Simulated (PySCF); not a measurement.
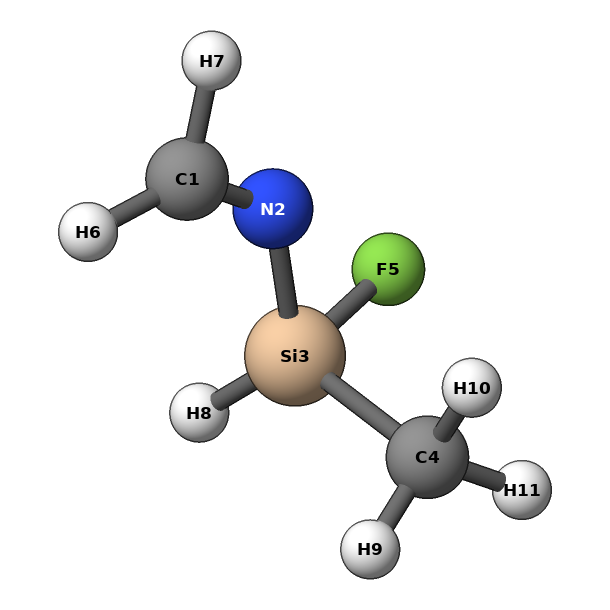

The questions are on isotropic NMR shieldings of the H atoms. Geometry: a distorted geometry made from a computed GFN2-xTB structure, not a minimum. Level of theory: GIAO PBE0/pcSseg-1 NMR shielding, non-relativistic, gas phase (PySCF 2.14.0).

List the isotropic NMR shieldings of the H atoms.

```csv
atom,σ (ppm)
H6,20.40
H7,20.99
H8,25.57
H9,29.41
H10,27.41
H11,27.60
```

Cost: the PBE0/pcSseg-1 NMR shielding run behind this (11 atoms in its input) took 14 s on one thread (processor not recorded).
